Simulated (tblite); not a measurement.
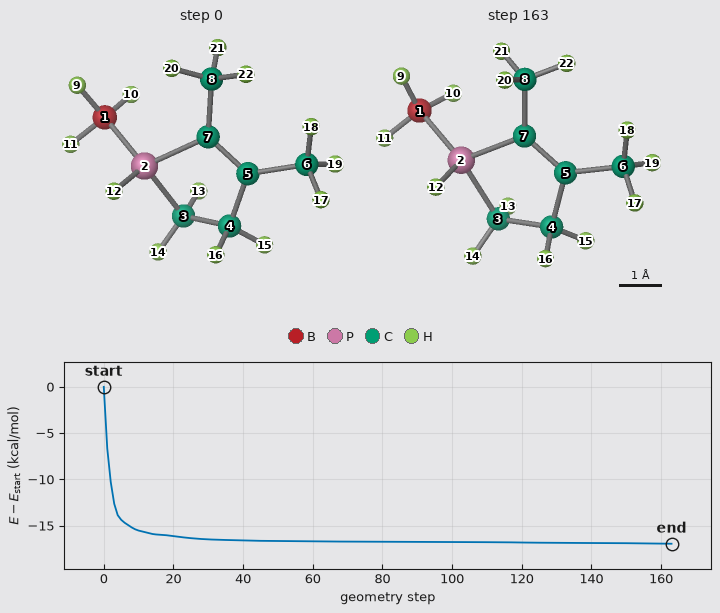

First and last geometry of a relaxation of C6H14BP, with the history of the run. A ball-and-stick model, seen at a tilt.

The calculation used GFN2-xTB geometry optimisation, gas phase (tblite 0.8.0). 

**What do the curves and the structures tell?**

It converged. The largest move after the best rigid fit is that of H21, 0.83 Å. By element the largest moves are H 0.83 Å, B 0.25 Å, P 0.19 Å, C 0.13 Å. Some distances before and after: B1–P2 1.847 → 1.914 Å, C3–C4 1.481 → 1.532 Å, C6–H17 1.129 → 1.089 Å, C4–C5 1.477 → 1.509 Å. Bond angles that change, for instance: C3–P2–H12 112.7° → 100.4°, P2–B1–H10 114.9° → 103.0°, C7–P2–H12 110.1° → 100.1°. Among other motions, torsion angles change about C7–C8 by about 45°. The energy falls by 16.9 kcal/mol in 163 geometry steps. Cost: 2.1 s on 1 thread of Arm Neoverse N1 (shared host).
